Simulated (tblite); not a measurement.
**Run report: C₅H₁₂ClNSi₂, geometry relaxation (part 1 of 2)**

C₅H₁₂ClNSi₂, computed with GFN2-xTB geometry optimisation, gas phase (tblite 0.8.0).

It belongs to a series of runs on one base structure; here: H on C replaced by CH2CN.

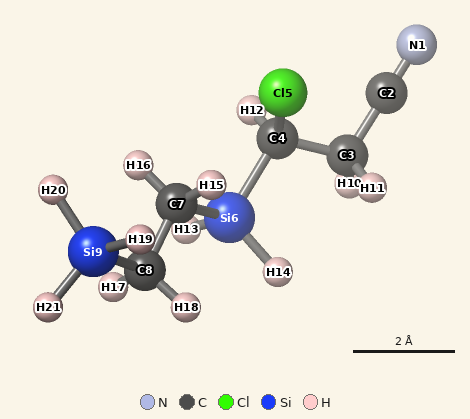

**Figure 1.** The structure as given in the input (ball-and-stick view, seen at a tilt; atoms are numbered from 1 in the order of the input).

Input file
```
{"job": {"kind": "relax", "xc": "GFN2-xTB", "basis": "xTB"}, "charge": 0, "multiplicity": 1}
N     -5.074300     1.466100    -0.322700
C     -4.192400     0.743900    -0.389100
C     -3.048200    -0.188300    -0.471700
C     -1.966400     0.258400     0.455800
Cl    -1.484400     1.888700    -0.028200
Si    -0.498100    -0.883500     0.287200
C      1.048300     0.182700     0.352600
C      2.264100    -0.663500     0.003500
Si     3.748900     0.475100     0.094300
H     -3.438400    -1.203900    -0.234200
H     -2.664600    -0.225500    -1.517000
H     -2.317800     0.208700     1.500700
H     -0.523800    -1.809700     1.437400
H     -0.616400    -1.590900    -0.983700
H      0.898900     0.989300    -0.398900
H      1.126800     0.620700     1.366700
H      2.324800    -1.466400     0.754800
H      2.146900    -1.068900    -1.045500
H      3.670500     1.365900    -1.055900
H      3.668000     1.280300     1.341100
H      4.918700    -0.362300     0.161700
```

The first line tells a small driver script what to run in tblite; the rest is the geometry in Å.

Run on 1 CPU thread, shared host.

Run as:
```bash
OMP_NUM_THREADS=1 python <driver script> task.json out
```

What the program printed
```
step      E/eV     max force
  0    -753.43387    1.826
  1    -753.55517    1.695
  2    -753.52765    5.127
  3    -753.65311    0.623
  4    -753.67579    0.542
  5    -753.71437    0.335
  6    -753.72506    0.308
  7    -753.73976    0.260
  8    -753.75028    0.304
  9    -753.76300    0.240
 10    -753.77266    0.210
 11    -753.78118    0.208
 12    -753.78789    0.201
 13    -753.79285    0.157
 14    -753.79630    0.134
 15    -753.79914    0.128
 16    -753.80222    0.180
 17    -753.80592    0.223
 18    -753.80946    0.180
 19    -753.81197    0.103
 20    -753.81371    0.091
 21    -753.81521    0.118
 22    -753.81655    0.115
 23    -753.81751    0.081
 24    -753.81813    0.057
 25    -753.81865    0.062
 26    -753.81924    0.067
 27    -753.81982    0.060
 28    -753.82034    0.064
 29    -753.82085    0.058
 30    -753.82153    0.080
 31    -753.82244    0.091
 32    -753.82353    0.091
 33    -753.82461    0.080
 34    -753.82561    0.072
 35    -753.82665    0.092
 36    -753.82786    0.086
 37    -753.82917    0.102
 38    -753.83047    0.105
 39    -753.83173    0.090
 40    -753.83315    0.080
 41    -753.83493    0.095
 42    -753.83707    0.140
 43    -753.83922    0.151
 44    -753.84092    0.108
 45    -753.84212    0.080
 46    -753.84313    0.080
 47    -753.84421    0.094
 48    -753.84535    0.102
 49    -753.84637    0.106
 50    -753.84720    0.105
 51    -753.84783    0.055
 52    -753.84833    0.046
 53    -753.84875    0.093
 54    -753.84910    0.055
 55    -753.84942    0.049
 56    -753.84976    0.040
 57    -753.85000    0.032
 58    -753.85025    0.047
 59    -753.85052    0.050
 60    -753.85083    0.040
 61    -753.85112    0.039
 62    -753.85137    0.051
 63    -753.85163    0.055
 64    -753.85192    0.055
 65    -753.85221    0.044
 66    -753.85245    0.036
 67    -753.85268    0.040
 68    -753.85295    0.058
 69    -753.85337    0.079
 70    -753.85394    0.073
 71    -753.85457    0.054
 72    -753.85518    0.054
 73    -753.85586    0.077
 74    -753.85670    0.102
 75    -753.85771    0.088
 76    -753.85881    0.109
 77    -753.85986    0.130
 78    -753.86106    0.196
 79    -753.86217    0.141
 80    -753.86349    0.156
 81    -753.86432    0.068
 82    -753.86490    0.059
 83    -753.86520    0.057
 84    -753.86601    0.090
 85    -753.86676    0.080
 86    -753.86761    0.089
 87    -753.86834    0.092
 88    -753.86927    0.107
 89    -753.87039    0.115
 90    -753.87158    0.094
 91    -753.87263    0.115
 92    -753.87384    0.108
 93    -753.87546    0.147
 94    -753.87806    0.163
 95    -753.88019    0.120
 96    -753.88136    0.090
 97    -753.88189    0.055
 98    -753.88226    0.045
 99    -753.88273    0.039
100    -753.88340    0.048
101    -753.88378    0.043
102    -753.88399    0.041
103    -753.88426    0.036
104    -753.88462    0.037
105    -753.88505    0.082
106    -753.88542    0.060
107    -753.88574    0.064
108    -753.88602    0.035
109    -753.88634    0.046
110    -753.88654    0.044
111    -753.88676    0.028
112    -753.88688    0.023
113    -753.88696    0.026
114    -753.88701    0.020
115    -753.88707    0.017
116    -753.88717    0.022
117    -753.88735    0.042
118    -753.88754    0.052
119    -753.88772    0.040
120    -753.88784    0.024
121    -753.88794    0.024
122    -753.88809    0.041
123    -753.88829    0.055
124    -753.88855    0.056
125    -753.88885    0.043
126    -753.88919    0.046
127    -753.88958    0.068
128    -753.88993    0.056
129    -753.89011    0.041
130    -753.89025    0.019
131    -753.89032    0.019
132    -753.89043    0.034
133    -753.89056    0.026
134    -753.89069    0.023
135    -753.89078    0.021
136    -753.89088    0.026
137    -753.89100    0.032
138    -753.89114    0.028
139    -753.89126    0.023
140    -753.89133    0.017
141    -753.89139    0.016
142    -753.89144    0.015
143    -753.89147    0.012
144    -753.89149    0.007
```

Trajectory as extended XYZ (Å, eV, eV/Å), 11 of the 145 frames kept, from step=0 to step=144
```
21
Properties=species:S:1:pos:R:3:forces:R:3 step=0 energy=-753.43387
N    -5.0743    1.4661   -0.3227    0.0210   0.0110   0.0660
C    -4.1924    0.7439   -0.3891    0.6830  -0.7290  -0.3350
C    -3.0482   -0.1883   -0.4717   -1.6600   0.0560  -0.7580
C    -1.9664    0.2584    0.4558   -0.3180  -0.4090   0.6680
Cl   -1.4844    1.8887   -0.0282   -0.2000   0.5980   0.2190
Si   -0.4981   -0.8835    0.2872    0.8430  -0.7510   0.3370
C     1.0483    0.1827    0.3526   -0.6050   0.1230  -0.3200
C     2.2641   -0.6635    0.0035   -0.2800  -0.1320  -0.3560
Si    3.7489    0.4751    0.0943    0.2310   0.5030   0.4270
H    -3.4384   -1.2039   -0.2342    0.3180   0.5150   0.0420
H    -2.6646   -0.2255   -1.5170   -0.3710   0.1800   0.5250
H    -2.3178    0.2087    1.5007   -0.0370   0.6480  -0.3690
H    -0.5238   -1.8097    1.4374   -0.0720  -0.0330  -0.2080
H    -0.6164   -1.5909   -0.9837    0.0130  -0.1400  -0.0910
H     0.8989    0.9893   -0.3989    0.4440  -0.2710   0.6240
H     1.1268    0.6207    1.3667    0.1660  -0.0280  -0.6340
H     2.3248   -1.4664    0.7548    0.0490   0.0170  -0.6490
H     2.1469   -1.0689   -1.0455    0.0820   0.0770   1.2970
H     3.6705    1.3659   -1.0559    0.1360   0.0760  -0.0890
H     3.6680    1.2803    1.3411    0.0490  -0.1740  -0.2960
H     4.9187   -0.3623    0.1617    0.5070  -0.1370  -0.0990
21
Properties=species:S:1:pos:R:3:forces:R:3 step=14 energy=-753.79630
N    -5.1227    1.4727   -0.3285   -0.0700  -0.0350   0.0120
C    -4.2702    0.7166   -0.4108    0.0160   0.0060  -0.0080
C    -3.1463   -0.1839   -0.4914   -0.0950   0.0020  -0.0530
C    -2.0350    0.2574    0.4511   -0.0200   0.0590   0.0060
Cl   -1.5866    1.9607    0.0484   -0.0200  -0.0970  -0.0160
Si   -0.5084   -0.9068    0.3088   -0.0090  -0.0230   0.0220
C     1.0501    0.1491    0.3446   -0.0120   0.0530  -0.0160
C     2.3096   -0.6496    0.0305    0.0270  -0.0320  -0.0080
Si    3.8352    0.4767    0.1060    0.0720   0.0930   0.0230
H    -3.4607   -1.1969   -0.2272   -0.0510   0.0100   0.0410
H    -2.7894   -0.1998   -1.5241    0.0180   0.0430  -0.0210
H    -2.4301    0.3185    1.4666    0.0500  -0.0650   0.0020
H    -0.5637   -1.8970    1.3880   -0.0600   0.0280   0.0880
H    -0.6087   -1.6581   -0.9445   -0.0520   0.0130  -0.1230
H     0.9609    0.9626   -0.3755   -0.0020   0.0390  -0.0390
H     1.1425    0.6255    1.3220    0.0550  -0.0050   0.0360
H     2.3961   -1.4819    0.7275    0.0290  -0.0320   0.0420
H     2.2140   -1.0914   -0.9627    0.0100  -0.0260   0.0320
H     3.8000    1.3764   -1.0458    0.0180   0.0270  -0.0490
H     3.7395    1.2757    1.3295    0.0600  -0.0170   0.0320
H     5.0649   -0.3096    0.0963    0.0360  -0.0390  -0.0030
21
Properties=species:S:1:pos:R:3:forces:R:3 step=29 energy=-753.82085
N    -5.2066    1.4308   -0.3176   -0.0100   0.0090   0.0260
C    -4.3199    0.7152   -0.4004   -0.0410  -0.0250  -0.0120
C    -3.1921   -0.1786   -0.4967   -0.0050   0.0160  -0.0060
C    -2.0616    0.2480    0.4341    0.0400   0.0340   0.0140
Cl   -1.6106    1.9500    0.0414   -0.0380  -0.0390  -0.0210
Si   -0.5158   -0.8970    0.2894    0.0390  -0.0070   0.0000
C     1.0670    0.1435    0.3404    0.0130  -0.0010  -0.0030
C     2.3464   -0.6435    0.0518    0.0100  -0.0140  -0.0020
Si    3.8838    0.4824    0.1044    0.0050   0.0180   0.0130
H    -3.5213   -1.1897   -0.2383    0.0350   0.0130   0.0310
H    -2.8454   -0.1833   -1.5334    0.0070   0.0150  -0.0090
H    -2.4295    0.2906    1.4607   -0.0210  -0.0030  -0.0220
H    -0.6186   -1.8522    1.4013    0.0160  -0.0040  -0.0290
H    -0.6378   -1.6237   -0.9806    0.0080  -0.0040  -0.0150
H     0.9844    0.9576   -0.3834    0.0110  -0.0060   0.0150
H     1.1553    0.6169    1.3211   -0.0050   0.0160  -0.0120
H     2.4517   -1.4556    0.7726   -0.0400   0.0070   0.0290
H     2.2676   -1.1200   -0.9268   -0.0160   0.0020   0.0120
H     3.8480    1.3913   -1.0437   -0.0020  -0.0090   0.0080
H     3.8434    1.2616    1.3446    0.0160  -0.0110  -0.0020
H     5.1026   -0.3273    0.0683   -0.0220  -0.0100  -0.0180
21
Properties=species:S:1:pos:R:3:forces:R:3 step=43 energy=-753.83922
N    -5.3120    1.2979   -0.1847    0.0500  -0.0350   0.0200
C    -4.3892    0.6388   -0.3284   -0.0100   0.0170  -0.0130
C    -3.2166   -0.1856   -0.5029   -0.0210  -0.0080   0.0070
C    -2.0583    0.2829    0.3787   -0.1190  -0.0810  -0.0470
Cl   -1.6723    1.9825   -0.0637    0.0380  -0.0010  -0.0070
Si   -0.4966   -0.8380    0.2082   -0.0760   0.0490  -0.0150
C     1.0758    0.2053    0.3343    0.0610  -0.0360   0.0150
C     2.3398   -0.6340    0.1465    0.0710   0.0120  -0.0080
Si    3.9147    0.4380    0.1310    0.0500  -0.0250  -0.0260
H    -3.4813   -1.2154   -0.2418    0.0560   0.0120   0.0030
H    -2.9311   -0.1556   -1.5595    0.0170   0.0020   0.0620
H    -2.4003    0.3258    1.4145    0.0210   0.0360  -0.0040
H    -0.5823   -1.8388    1.2790   -0.0250  -0.0110   0.0110
H    -0.5973   -1.5331   -1.0824    0.0190   0.0380  -0.0100
H     1.0573    1.0049   -0.4094   -0.0050  -0.0330   0.0000
H     1.1270    0.6971    1.3078   -0.0440   0.0260   0.0000
H     2.3967   -1.3925    0.9299   -0.0150   0.0560   0.0100
H     2.2792   -1.1867   -0.7922   -0.0430   0.0090  -0.0290
H     3.8331    1.3765   -0.9910   -0.0100  -0.0050   0.0090
H     4.0357    1.1918    1.3809   -0.0270  -0.0360   0.0020
H     5.0690   -0.4448   -0.0460    0.0120   0.0160   0.0190
21
Properties=species:S:1:pos:R:3:forces:R:3 step=58 energy=-753.85025
N    -5.3730    1.1740   -0.0485   -0.0290   0.0190   0.0190
C    -4.4337    0.5585   -0.2584    0.0260  -0.0340  -0.0190
C    -3.2341   -0.2053   -0.4993    0.0050   0.0010   0.0020
C    -2.0679    0.3114    0.3376   -0.0050   0.0010  -0.0160
Cl   -1.6957    1.9935   -0.1808   -0.0090   0.0020  -0.0030
Si   -0.4937   -0.7790    0.1475   -0.0120   0.0020   0.0060
C     1.0838    0.2506    0.3308    0.0010   0.0010   0.0070
C     2.3352   -0.6211    0.2163    0.0010  -0.0020  -0.0010
Si    3.9480    0.3887    0.1416   -0.0100   0.0080  -0.0030
H    -3.4253   -1.2518   -0.2441   -0.0010   0.0080   0.0090
H    -2.9877   -0.1451   -1.5628   -0.0070  -0.0090   0.0070
H    -2.3836    0.3930    1.3791    0.0270   0.0210   0.0020
H    -0.6061   -1.8317    1.1666   -0.0080  -0.0050  -0.0110
H    -0.5495   -1.3933   -1.1856   -0.0080   0.0040  -0.0020
H     1.1054    1.0215   -0.4418    0.0080  -0.0080  -0.0210
H     1.0934    0.7821    1.2839    0.0170  -0.0120   0.0200
H     2.3643   -1.3179    1.0548   -0.0030  -0.0060   0.0130
H     2.2570   -1.2386   -0.6794    0.0070  -0.0060  -0.0320
H     3.8321    1.3613   -0.9469    0.0110   0.0070   0.0070
H     4.1528    1.0819    1.4138   -0.0150   0.0170   0.0100
H     5.0692   -0.5156   -0.1154    0.0020  -0.0100   0.0060
```

The GFN2-xTB geometry optimisation behind this (21 atoms in its input) took 1.5 s of wall time on one thread of Arm Neoverse V2, with a peak memory of 0.18 GiB. The machine was shared with other jobs, which can slow a run.
